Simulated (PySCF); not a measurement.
The calculation's input:

```
{"job": {"kind": "uv", "xc": "CAM-B3LYP", "basis": "def2-SVPD", "nstates": 8, "ntriplets": 3}, "charge": 0, "multiplicity": 1}
C      1.027748    -0.027912    -1.184321
P      0.264041     0.248901     0.454277
C     -1.179779    -0.870988     0.543036
O      1.178083     0.202472     1.602136
O     -0.407486     1.713660     0.306524
H      0.303477     0.141292    -1.973759
H      1.859212     0.664569    -1.290246
H      1.404196    -1.045395    -1.231452
H     -1.675270    -0.707979     1.496896
H     -1.867578    -0.670217    -0.271210
H     -0.833987    -1.899090     0.495736
H     -0.071458     2.250001     1.026355
```

Launched as:

```sh
OMP_NUM_THREADS=1 python probes_run.py task.json out
```

Geometry: GFN2-xTB.

Computed with CAM-B3LYP/def2-SVPD, SCF density, gas phase in PySCF.

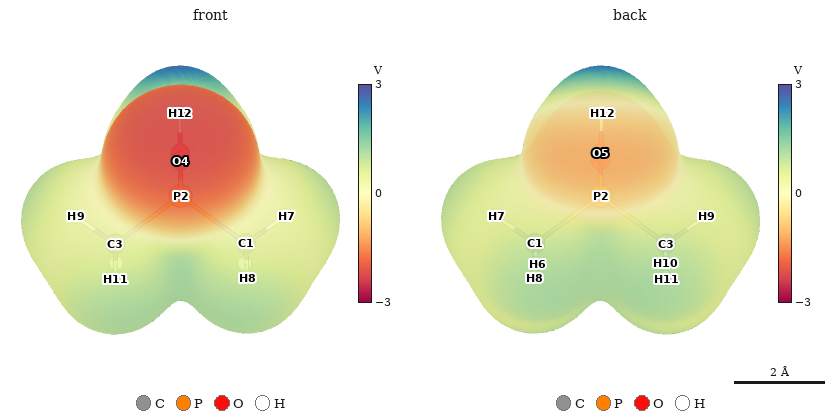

C$_{2}$H$_{7}$O$_{2}$P (SMILES CP(C)(=O)O). The molecular electrostatic potential painted on the density surface at 0.002 e/bohr³, seen from the front and from behind; red is negative and blue positive.

### Where is the surface potential most negative and most positive?

The most negative region (about −2.2 V) lies over O4, the most positive (about +2.5 V) over H12. O4 is a likely acceptor of a hydrogen bond.

### How polar is the molecule by this calculation?

Its dipole moment is 3.02 D.

Time and hardware: the TDDFT CAM-B3LYP/def2-SVPD run behind this (12 atoms in its input) needed 40 s (wall time) on one thread (processor not recorded).
